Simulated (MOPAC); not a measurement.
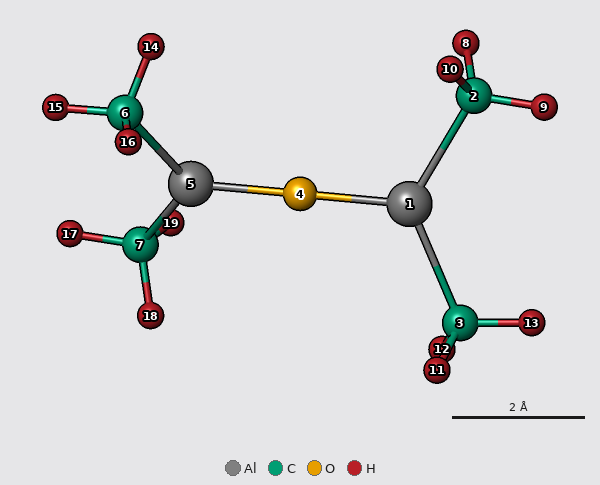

The input geometry (ball-and-stick view, seen at an oblique angle; atoms are numbered from 1 in the order of the input). Sticks mark near contacts.

## Run report: C$_{4}$H$_{12}$Al$_{2}$O, single-point calculation

- system: C$_{4}$H$_{12}$Al$_{2}$O ([(Me)2Al]2O)
- method: MNDO, closed shell, COSMO solvent dmso (MOPAC 23.2.5)

The geometry comes from this level: GFN2-xTB.

Input file (job.py)
```python
from ase.calculators.mopac import MOPAC
from ase import Atoms

mol = Atoms(
    ['Al', 'C', 'C', 'O', 'Al', 'C', 'C', 'H', 'H', 'H', 'H', 'H', 'H', 'H', 'H', 'H', 'H', 'H', 'H'],
    positions=[
        [0.585590, -1.487020, 0.567170],
        [0.205340, -1.930280, 2.475630],
        [1.591150, -2.602900, -0.746910],
        [-0.007200, -0.006970, 0.004670],
        [-0.588280, 1.476430, -0.559050],
        [-2.439910, 1.988780, -0.019290],
        [0.647120, 2.543620, -1.707230],
        [0.613410, -1.175660, 3.154960],
        [0.626940, -2.893490, 2.768540],
        [-0.869550, -1.970740, 2.675840],
        [0.947960, -2.952780, -1.560030],
        [2.401060, -2.038810, -1.219520],
        [2.034140, -3.486760, -0.283760],
        [-2.562690, 1.996790, 1.067260],
        [-2.709060, 2.981000, -0.385790],
        [-3.186600, 1.288720, -0.405820],
        [0.206270, 3.496590, -2.006670],
        [0.915160, 2.007930, -2.623150],
        [1.589150, 2.765550, -1.196850],
    ],
)
calc = MOPAC(label="job", method="MNDO", task="1SCF GRADIENTS EPS=46.8 MULLIK AUX(PRECISION=6) THREADS=1")
mol.calc = calc
e = mol.get_potential_energy()
print("energy / eV: %.6f" % e)
print("forces (eV/A):")
for sym, f in zip(mol.get_chemical_symbols(), mol.get_forces()):
    print(f"{sym:2s} {f[0]:10.5f} {f[1]:10.5f} {f[2]:10.5f}")
print("dipole (e A):", mol.get_dipole_moment().round(4))
homo, lumo = calc.get_homo_lumo_levels()
print(f"HOMO {homo:.3f} eV, LUMO {lumo:.3f} eV, gap {lumo - homo:.3f} eV")
print("heat of formation (kcal/mol): %.4f" % (calc.get_final_heat_of_formation() / 0.0433641153))
```

Machine: 1 thread of Arm Neoverse N1, 98 GiB of memory available, shared host.

Run as:
```bash
export ASE_MOPAC_COMMAND="mopac PREFIX.mop > /dev/null 2>&1"
python job.py
```

What the program printed
```
energy / eV: -6.000823
forces (eV/A):
Al   -0.09633    0.21427   -0.08721
C     0.47784    0.57292   -2.33241
C    -1.26058    1.35897    1.59765
O     0.00958    0.00755    0.00595
Al    0.08653   -0.19751    0.05266
C     2.25935   -0.65601   -0.70100
C    -1.50364   -1.30584    1.41127
H     0.30682    0.40324    0.10143
H     0.26578   -0.48237   -0.02653
H    -0.49768   -0.02272   -0.16593
H    -0.47336   -0.07114   -0.21235
H     0.31445    0.39770   -0.01912
H     0.15324   -0.35889    0.37651
H     0.19964   -0.00617    0.50072
H     0.02627    0.50339   -0.23945
H    -0.13816   -0.40446   -0.30963
H    -0.34524    0.40913   -0.04936
H    -0.07574   -0.38843   -0.32925
H     0.29124    0.02634    0.42606
dipole (e A): [-0.0004 -0.0071  0.0033]
HOMO -9.415 eV, LUMO 0.655 eV, gap 10.069 eV
heat of formation (kcal/mol): -138.3822
```

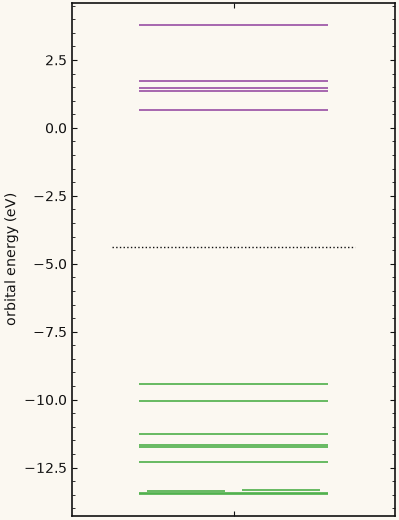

Orbital energies near the frontier; the dotted line parts filled from empty levels, and levels within 0.02 eV of each other stand side by side. Highest filled −9.41 eV, lowest empty 0.65 eV, 10.06 eV apart.

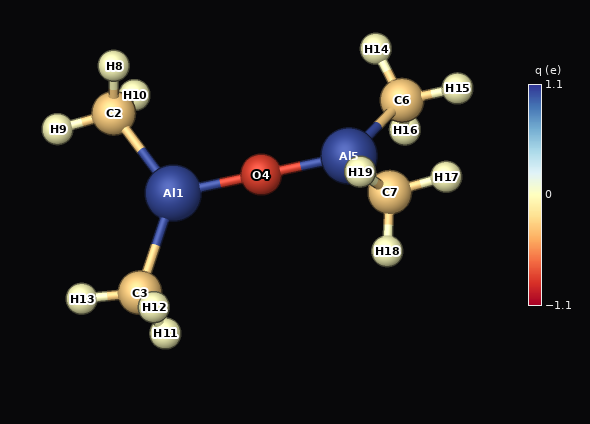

Mulliken charges, as the colour of each atom (ball-and-stick view, seen at a tilt; atoms are numbered from 1 in the order of the input). By element: Al +1.02, C −0.29 to −0.28, O −0.81 and H −0.01 to 0.00 e.

Results in brief

```json
{"quantity": "outcome", "value": "converged"}
{"quantity": "total energy", "value": "−40.569275 hartree"}
{"quantity": "dispersion energy", "value": "0.000000 hartree"}
{"quantity": "heat of formation", "value": "−138.38 kcal/mol"}
{"quantity": "basis functions", "value": "40"}
{"quantity": "largest force", "value": "2.455 eV/Å"}
{"quantity": "HOMO", "value": "−9.41 eV"}
{"quantity": "LUMO", "value": "0.66 eV"}
{"quantity": "dipole moment", "value": "0.04 D"}
{"quantity": "peak memory", "value": "0.12 GiB"}
```

MOPAC's energies along a path are heats of formation.

Run time: the MOPAC run behind this (19 atoms in its input) took 0.28 s of wall time on one thread of Arm Neoverse N1. The machine was shared with other jobs.
